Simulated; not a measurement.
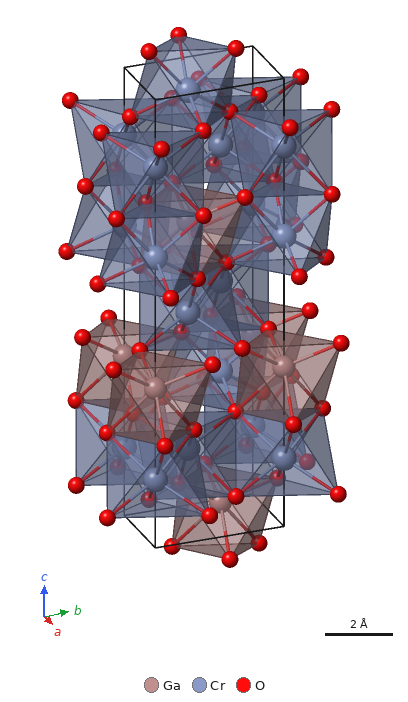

*The starting structure (polyhedral view of the cell 3 times as large as that of the calculation, set on its symmetry axes, seen slightly off an axis; polyhedra are completed across the faces of the cell).*

Geometry relaxation of Cr3GaO6 (part 1 of 2)

The run: geometry relaxation of Cr3GaO6 (R3, 10 atoms in the cell). Method and program: DFT PBE+U, scalar-relativistic, plane waves, PAW, Ueff = 3.7 eV on Cr d, spin-polarised.

The structure was built on a prototype by a generator; it need not be a known phase. Figures and captions count atoms from 1; the log counts them from 0 in places.

## Input file
```yaml
crystal:
  lattice:
    - [2.5332916567, 1.4625966182, 4.5566967764]
    - [-2.5332916567, 1.4625966182, 4.5566967764]
    - [0.0, -2.9251932415, 4.5566967748]
  atoms:
    - { symbol: Ga, position: [0.3561011241, 0.3561011241, 0.3561011241] }
    - { symbol: Cr, position: [0.1522897844, 0.1522897844, 0.1522897844], spin: 2.79 }
    - { symbol: Cr, position: [0.6482171922, 0.6482171922, 0.6482171922], spin: 2.77 }
    - { symbol: Cr, position: [0.8490013212, 0.8490013212, 0.8490013212], spin: 2.76 }
    - { symbol: O, position: [0.5512366311, 0.9484278381, 0.2478156528] }
    - { symbol: O, position: [0.2478156528, 0.5512366311, 0.9484278381] }
    - { symbol: O, position: [0.9484278381, 0.2478156528, 0.5512366311] }
    - { symbol: O, position: [0.447982905, 0.0511125825, 0.7478149684] }
    - { symbol: O, position: [0.7478149684, 0.447982905, 0.0511125825] }
    - { symbol: O, position: [0.0511125825, 0.7478149684, 0.447982905] }
basis:
  ecutwfc: 420
kpoints:
  mp_grid: { grid: [6, 6, 6] }
hamiltonian:
  xc: pbe
  hubbard: { sites: [{ species: Cr, l: d, u_eff: 3.7 }] }
scf:
  occupations: { method: gaussian, width: 0.02 }
output:
  forces: true
  stress: true
  eigenvalues: true
  populations: true
  write_density: true
  write_potential: true
  elf: true
  volumetric_format: npy
magnetization:
  spin_polarized: true
relax:
  adjacent_minimum: "off"
  f_tol: 0.005
  max_steps: 80
  cell: { stress_tol: 0.05 }
```

Command:
```bash
dft run input.yaml --threads 4 --pin off --max-ram 10240MiB --backend cpu --events-out ev --progress --plain --runs-dir out
```

## Log
```
Ga: projections on atomic orbitals take those of the free atom [Ar] 3d10 4s2 4p1, of charge +0.00 (hamiltonian.pseudopotentials.projection_atoms); the dataset's partial waves leave at most 1.1e-6 of an orbital's norm unspanned inside its sphere
Cr: projections on atomic orbitals take those of the free atom [Ne] 3s2 3p6 3d5 4s1, of charge +0.00 (hamiltonian.pseudopotentials.projection_atoms); the dataset's partial waves leave at most 7.0e-7 of an orbital's norm unspanned inside its sphere
O: projections on atomic orbitals take those of the free atom [He] 2s2 2p4, of charge +0.00 (hamiltonian.pseudopotentials.projection_atoms); the dataset's partial waves leave at most 1.9e-8 of an orbital's norm unspanned inside its sphere
Engine: dft, aarch64-unknown-linux-gnu
Pseudopotentials: kind: paw
Pseudopotential: Ga, paw, valence charge 13, recommended cutoff 420 eV (normal), Ga.paw
Pseudopotential: Cr, paw, valence charge 14, recommended cutoff 420 eV (normal), Cr.paw
Pseudopotential: O, paw, valence charge 6, recommended cutoff 420 eV (normal), O.paw
Functional definition: PBE
  parameter kappa = 0.804
  parameter beta = 0.06672455060314922
  exchange = pbe_x(kappa = kappa, mu = beta*pi^2/3)
  correlation = pbe_c(beta = beta)
Crystal: 10 atoms, lattice volume = 101.300 Å³
Basis set: ecut = 420 eV, 1941 PW (Γ), exchange–correlation on 80×80×80 points (8 copies of the dense FFT grid, shifted against one another)
Bands: 60, of which v1, the nominal top of the filled ones, is band 46 counted from 1 (45 counted from 0)
Symmetry: 3 space group operations
Space group: R3 (ITA 146), of the structure as read, at distance tolerance 4.7e-5 Å
Magnetic group: BNS 146.10 (UNI 1240), of the structure as read, at distance tolerance 4.7e-5 Å
k-points: 40 of 216 (time reversal used)
Non-local potential: Ga, projectors of the file, l = 0: 2, l = 1: 2, l = 2: 3, l = 3: 1
Non-local potential: Cr, projectors of the file, l = 0: 3, l = 1: 2, l = 2: 3, l = 3: 1
Non-local potential: O, projectors of the file, l = 0: 2, l = 1: 2, l = 2: 1
PAW form: soft (Blöchl's): semilocal exchange-correlation on the pseudo side does not see the compensation charge
PAW one-centre angular grid: Ga, 590 points (default); XC on 64 Gauss nodes
PAW one-centre angular grid: Cr, 590 points (default); XC on 64 Gauss nodes
PAW one-centre angular grid: O, 110 points (default); XC on 64 Gauss nodes
Initial density: superposition of atomic densities (chi_scale 0.1, normalization cell, long waves kept (reshape's long-wave potential 0.02 eV rms))
Starting moments: Σ|m| = 8.32 μB on 3 of 10 sites
Initial wavefunctions: pseudopotential atomic-orbital guess
Functional: x = pbe(κ = 0.804, μ = 0.2195149727645171), c = pbe(β = 0.06672455060314922)
iter 1 solved again at ethr=2.60e-3 eV; its pass at ethr=3.10e-3 eV (dr2=2.37e0 eV) is discarded
SCF iter   1: F=—  HF=-17314.762982 eV  |F-HF|=—  |Δ(HF+E_count)|=         —  Δρ=6.48e-2 (↑6.48e-2 ↓6.38e-2)  dr2=2.36e0  dr2_m=2.76e0  M=9.000 μB ∫|m|=10.332 μB  β_m=1.00  ethr=2.60e-3  ⟨swp⟩=1.0  Hψ=20604  notcnv=0
preconditioner: auto → Resta (q_TF=auto, 2.680 Å⁻¹)  ε∞=6.7  [insulator: Δε(μ)=0.850 eV  Ē_g=12.594 eV  σ=0.020 eV  W_gap=1.00  n_scr=26 (ndim 8)  ℏωp=30.2 eV  f_vac=0.000  D(μ)=0.00/eV (n_scr^D=0)  ε∞_Penn≈6.7]
spin=Collinear: Resta preconditioning applied to the charge; magnetization (m = ρ↑ − ρ↓) channel mixes plain (no charge-response kernel on spin).
SCF iter   2: F=—  HF=-17316.536417 eV  |F-HF|=—  |Δ(HF+E_count)|=    1.77e0  Δρ=2.67e-2 (↑2.67e-2 ↓2.40e-2)  dr2=1.20e0  dr2_m=1.91e-2  M=9.000 μB ∫|m|=10.406 μB  β_m=1.00  ethr=2.60e-3  ⟨swp⟩=3.0  Hψ=9579  notcnv=0
SCF iter   3: F=—  HF=-17317.586671 eV  |F-HF|=—  |Δ(HF+E_count)|=    1.05e0  Δρ=8.74e-3 (↑8.74e-3 ↓8.73e-3)  dr2=1.35e-1  dr2_m=8.97e-4  M=9.000 μB ∫|m|=10.381 μB  β_m=0.30  ethr=1.32e-3  ⟨swp⟩=2.0  Hψ=8504  notcnv=0  defer=142
SCF iter   4: F=—  HF=-17318.157424 eV  |F-HF|=—  |Δ(HF+E_count)|=   5.71e-1  Δρ=6.75e-3 (↑6.75e-3 ↓4.99e-3)  dr2=7.64e-2  dr2_m=4.90e-3  M=9.000 μB ∫|m|=10.248 μB  β_m=0.30  ethr=1.49e-4  ⟨swp⟩=2.7  Hψ=8492  notcnv=0  defer=396
SCF iter   5: F=—  HF=-17318.486801 eV  |F-HF|=—  |Δ(HF+E_count)|=   3.29e-1  Δρ=4.45e-3 (↑4.45e-3 ↓2.90e-3)  dr2=2.96e-2  dr2_m=5.28e-3  M=9.000 μB ∫|m|=10.170 μB  β_m=0.30  ethr=8.39e-5  ⟨swp⟩=2.3  Hψ=7006  notcnv=0  defer=396
SCF iter   6: F=—  HF=-17318.671243 eV  |F-HF|=—  |Δ(HF+E_count)|=   1.84e-1  Δρ=3.16e-3 (↑3.16e-3 ↓1.84e-3)  dr2=6.86e-3  dr2_m=4.53e-3  M=9.000 μB ∫|m|=10.112 μB  β_m=0.30  ethr=3.26e-5  ⟨swp⟩=2.4  Hψ=7866  notcnv=0  defer=390
SCF iter   7: F=—  HF=-17318.769331 eV  |F-HF|=—  |Δ(HF+E_count)|=   9.81e-2  Δρ=2.24e-3 (↑2.11e-3 ↓2.24e-3)  dr2=5.40e-4  dr2_m=4.18e-3  M=9.000 μB ∫|m|=10.062 μB  β_m=0.30  ethr=7.53e-6  ⟨swp⟩=2.3  Hψ=8125  notcnv=0  defer=390
SCF iter   8: F=—  HF=-17318.821734 eV  |F-HF|=—  |Δ(HF+E_count)|=   5.24e-2  Δρ=2.22e-3 (↑2.22e-3 ↓2.07e-3)  dr2=1.13e-4  dr2_m=4.21e-3  M=9.000 μB ∫|m|=10.010 μB  β_m=0.30  ethr=5.94e-7  ⟨swp⟩=2.2  Hψ=8847  notcnv=0  defer=390
SCF iter   9: F=—  HF=-17318.851583 eV  |F-HF|=—  |Δ(HF+E_count)|=   2.98e-2  Δρ=2.57e-3 (↑2.57e-3 ↓1.63e-3)  dr2=1.16e-3  dr2_m=4.07e-3  M=9.000 μB ∫|m|=9.964 μB  β_m=0.30  ethr=1.24e-7  ⟨swp⟩=2.1  Hψ=8639  notcnv=0  defer=385
SCF iter  10: F=—  HF=-17318.868754 eV  |F-HF|=—  |Δ(HF+E_count)|=   1.72e-2  Δρ=2.29e-3 (↑2.29e-3 ↓1.54e-3)  dr2=8.26e-4  dr2_m=3.39e-3  M=9.000 μB ∫|m|=9.927 μB  β_m=0.30  ethr=1.24e-7  ⟨swp⟩=2.5  Hψ=9075  notcnv=0  defer=380
SCF iter  11: F=—  HF=-17318.878574 eV  |F-HF|=—  |Δ(HF+E_count)|=   9.82e-3  Δρ=1.89e-3 (↑1.32e-3 ↓1.89e-3)  dr2=3.66e-4  dr2_m=2.37e-3  M=9.000 μB ∫|m|=9.902 μB  β_m=0.30  ethr=1.24e-7  ⟨swp⟩=3.1  Hψ=9925  notcnv=0  defer=375
SCF iter  12: F=—  HF=-17318.884414 eV  |F-HF|=—  |Δ(HF+E_count)|=   5.84e-3  Δρ=2.01e-3 (↑2.01e-3 ↓1.15e-3)  dr2=9.56e-4  dr2_m=2.30e-3  M=9.000 μB ∫|m|=9.870 μB  β_m=0.30  ethr=1.24e-7  ⟨swp⟩=2.1  Hψ=8898  notcnv=0  defer=371
SCF iter  13: F=—  HF=-17318.887874 eV  |F-HF|=—  |Δ(HF+E_count)|=   3.46e-3  Δρ=1.53e-3 (↑1.53e-3 ↓1.16e-3)  dr2=1.77e-4  dr2_m=1.68e-3  M=9.000 μB ∫|m|=9.850 μB  β_m=0.30  ethr=1.24e-7  ⟨swp⟩=2.5  Hψ=8244  notcnv=0  defer=371
SCF iter  14: F=—  HF=-17318.890063 eV  |F-HF|=—  |Δ(HF+E_count)|=   2.19e-3  Δρ=1.41e-3 (↑1.41e-3 ↓9.64e-4)  dr2=2.45e-4  dr2_m=1.30e-3  M=9.000 μB ∫|m|=9.831 μB  β_m=0.30  ethr=1.24e-7  ⟨swp⟩=2.1  Hψ=6805  notcnv=0  defer=371
SCF iter  15: F=—  HF=-17318.891383 eV  |F-HF|=—  |Δ(HF+E_count)|=   1.32e-3  Δρ=1.07e-3 (↑8.69e-4 ↓1.07e-3)  dr2=5.23e-5  dr2_m=8.68e-4  M=9.000 μB ∫|m|=9.817 μB  β_m=0.30  ethr=1.24e-7  ⟨swp⟩=2.5  Hψ=8507  notcnv=0  defer=371
Mixer restart at iter 15: flushing history
spin-set hold released at iteration 15 (site moments contracting): the magnetisation degrees of freedom join the quasi-Newton model from the next iteration; the mixer history was flushed
SCF iter  16: F=—  HF=-17318.892206 eV  |F-HF|=—  |Δ(HF+E_count)|=   8.23e-4  Δρ=9.23e-4 (↑9.23e-4 ↓8.13e-4)  dr2=1.18e-5  dr2_m=6.99e-4  M=9.000 μB ∫|m|=9.803 μB  β_m=0.65  ethr=5.75e-8  ⟨swp⟩=2.5  Hψ=8171  notcnv=0  defer=365
SCF iter  17: F=—  HF=-17318.893698 eV  |F-HF|=—  |Δ(HF+E_count)|=   1.49e-3  Δρ=5.82e-4 (↑2.03e-4 ↓5.82e-4)  dr2=1.61e-4  dr2_m=1.23e-4  M=9.000 μB ∫|m|=9.765 μB  β_m=0.70  ethr=1.30e-8  ⟨swp⟩=3.4  Hψ=10628  notcnv=0  defer=365
Mixer restart at iter 17: flushing history
SCF iter  18: F=—  HF=-17316.160211 eV  |F-HF|=—  |Δ(HF+E_count)|=         —  Δρ=1.17e-3 (↑1.17e-3 ↓6.09e-4)  dr2=3.57e-4  dr2_m=6.00e-4  M=9.000 μB ∫|m|=9.692 μB  β_m=1.00  ethr=1.30e-8  ⟨swp⟩=4.2  Hψ=12834  notcnv=0  defer=366
Mixer restart at iter 18: flushing history
SCF iter  19: F=—  HF=-17318.893077 eV  |F-HF|=—  |Δ(HF+E_count)|=    2.73e0  Δρ=7.91e-4 (↑7.91e-4 ↓2.71e-4)  dr2=3.00e-4  dr2_m=1.54e-4  M=9.000 μB ∫|m|=9.703 μB  β_m=0.70  ethr=5.49e-5  ⟨swp⟩=2.0  Hψ=6881  notcnv=0  defer=354
SCF iter  20: F=—  HF=-17318.893694 eV  |F-HF|=—  |Δ(HF+E_count)|=   6.16e-4  Δρ=6.56e-4 (↑6.56e-4 ↓9.50e-5)  dr2=4.09e-4  dr2_m=9.63e-5  M=9.000 μB ∫|m|=9.718 μB  β_m=0.84  ethr=3.30e-7  ⟨swp⟩=2.0  Hψ=8972  notcnv=0  defer=353
SCF iter  21: F=—  HF=-17318.893857 eV  |F-HF|=—  |Δ(HF+E_count)|=   1.64e-4  Δρ=3.49e-4 (↑2.20e-4 ↓3.49e-4)  dr2=1.94e-4  dr2_m=1.52e-5  M=9.000 μB ∫|m|=9.724 μB  β_m=0.79  ethr=3.30e-7  ⟨swp⟩=2.0  Hψ=8861  notcnv=0  defer=353
SCF iter  22: F=—  HF=-17318.893857 eV  |F-HF|=—  |Δ(HF+E_count)|=   3.96e-8  Δρ=1.53e-4 (↑1.53e-4 ↓4.89e-5)  dr2=1.37e-5  dr2_m=8.82e-6  M=9.000 μB ∫|m|=9.732 μB  β_m=0.89  ethr=2.13e-7  ⟨swp⟩=2.0  Hψ=7746  notcnv=0  defer=353
SCF iter  23: F=—  HF=-17318.893865 eV  |F-HF|=—  |Δ(HF+E_count)|=   7.75e-6  Δρ=7.02e-5 (↑7.02e-5 ↓6.97e-5)  dr2=1.39e-5  dr2_m=7.74e-7  M=9.000 μB ∫|m|=9.735 μB  β_m=0.74  ethr=1.51e-8  ⟨swp⟩=2.3  Hψ=7421  notcnv=0  defer=353
SCF iter  24: F=—  HF=-17318.893862 eV  |F-HF|=—  |Δ(HF+E_count)|=   2.47e-6  Δρ=1.47e-5 (↑1.23e-5 ↓1.47e-5)  dr2=2.66e-7  dr2_m=9.78e-8  M=9.000 μB ∫|m|=9.736 μB  β_m=0.78  ethr=1.51e-8  ⟨swp⟩=2.1  Hψ=6657  notcnv=0  defer=353
SCF iter  25: F=—  HF=-17318.893863 eV  |F-HF|=—  |Δ(HF+E_count)|=         —  Δρ=6.53e-6 (↑6.53e-6 ↓1.69e-6)  dr2=3.22e-8  dr2_m=9.28e-9  M=9.000 μB ∫|m|=9.737 μB  β_m=1.00  ethr=2.92e-10  ⟨swp⟩=2.0  Hψ=7543  notcnv=0  defer=353
Mixer restart at iter 25: flushing history
SCF iter  26: F=—  HF=-17317.338030 eV  |F-HF|=—  |Δ(HF+E_count)|=         —  Δρ=2.16e-2 (↑2.16e-2 ↓2.72e-6)  dr2=5.57e-1  dr2_m=1.08e-1  M=9.000 μB ∫|m|=10.325 μB  ethr=5.49e-5  ⟨swp⟩=2.0  Hψ=6573  notcnv=0  defer=353
Mixer restart at iter 26: flushing history
SCF iter  27: F=—  HF=-17318.893862 eV  |F-HF|=—  |Δ(HF+E_count)|=         —  Δρ=5.63e-6 (↑5.63e-6 ↓1.67e-6)  dr2=3.41e-8  dr2_m=5.86e-9  M=9.000 μB ∫|m|=9.737 μB  β_m=0.78  ethr=3.54e-11  ⟨swp⟩=3.6  Hψ=12570  notcnv=0  defer=344
SCF iter  28: F=—  HF=-17318.893863 eV  |F-HF|=—  |Δ(HF+E_count)|=   1.58e-8  Δρ=4.36e-6 (↑4.36e-6 ↓1.75e-6)  dr2=2.56e-8  dr2_m=2.63e-9  M=9.000 μB ∫|m|=9.737 μB  β_m=0.72  ethr=3.54e-11  ⟨swp⟩=2.0  Hψ=9080  notcnv=0  defer=344
SCF iter  29: F=—  HF=-17318.893863 eV  |F-HF|=—  |Δ(HF+E_count)|=         —  Δρ=2.52e-6 (↑2.52e-6 ↓9.14e-7)  dr2=2.20e-9  dr2_m=1.69e-9  M=9.000 μB ∫|m|=9.737 μB  β_m=1.00  ethr=2.81e-11  ⟨swp⟩=2.0  Hψ=7736  notcnv=0  defer=344
Mixer restart at iter 29: flushing history
SCF iter  30: F=—  HF=-17318.133665 eV  |F-HF|=—  |Δ(HF+E_count)|=         —  Δρ=1.49e-2 (↑1.49e-2 ↓5.69e-7)  dr2=2.74e-1  dr2_m=5.14e-2  M=9.000 μB ∫|m|=10.024 μB  ethr=5.49e-5  ⟨swp⟩=2.0  Hψ=6089  notcnv=0  defer=344
Mixer restart at iter 30: flushing history
SCF iter  31: F=—  HF=-17318.893863 eV  |F-HF|=—  |Δ(HF+E_count)|=         —  Δρ=1.80e-6 (↑1.80e-6 ↓1.04e-6)  dr2=3.35e-9  dr2_m=8.07e-10  M=9.000 μB ∫|m|=9.737 μB  β_m=0.72  ethr=2.42e-12  ⟨swp⟩=3.0  Hψ=12277  notcnv=0  defer=344
SCF iter  32: F=—  HF=-17318.893863 eV  |F-HF|=—  |Δ(HF+E_count)|=   4.11e-9  Δρ=1.63e-6 (↑1.63e-6 ↓4.91e-7)  dr2=2.82e-9  dr2_m=4.08e-10  M=9.000 μB ∫|m|=9.737 μB  β_m=0.77  ethr=2.42e-12  ⟨swp⟩=2.0  Hψ=9080  notcnv=0  defer=344
SCF iter  33: F=-17318.893863 eV  HF=-17318.893863 eV  |F-HF|=7.60e-10  |Δ(HF+E_count)|=   1.68e-9  Δρ=1.04e-6 (↑1.04e-6 ↓5.81e-7)  dr2=1.61e-9  dr2_m=1.69e-10  M=9.000 μB ∫|m|=9.737 μB  ethr=2.42e-12  ⟨swp⟩=10.5  Hψ=25873  notcnv=0
SCF 1 converged in 33 iterations: F = -17318.893863 eV  dr2 = 1.61e-9
  greatest PAW one-centre occupation: 1.000 electrons in one spin orbital (limit 2), on the Cr atom at site 1 (counted from 0), in its partial waves of l = 0
relax step   1: F+E_penalty+E_count = -17318.89386252 eV  Δ(F+E_penalty+E_count) = +0.000e0 eV  max|allowed force component| = 3.743e-3 eV/Å  Δτ_max = 0.0000 Å  P = +0.032 GPa  Ω = 101.300 Å³  (33 SCF iters, dr2 threshold 1.00e-7 eV, accepted)
Initial density: handed on by an earlier stage of this run
Starting moments: Σ|m| = 8.32 μB on 3 of 10 sites; this step starts from the density that it was given
Initial wavefunctions: pseudopotential atomic-orbital guess (no wavefunctions were taken with the density)
iter 1 solved again at ethr=6.20e-8 eV; its pass at ethr=3.10e-3 eV (dr2=5.64e-5 eV) is discarded
```

The PBE+U cell relaxation behind this (10 atoms in its input) took 66 s of wall time on 4 threads of Arm Neoverse V2, with a peak memory of 0.94 GiB. The host was shared with other jobs. The program was a development build.
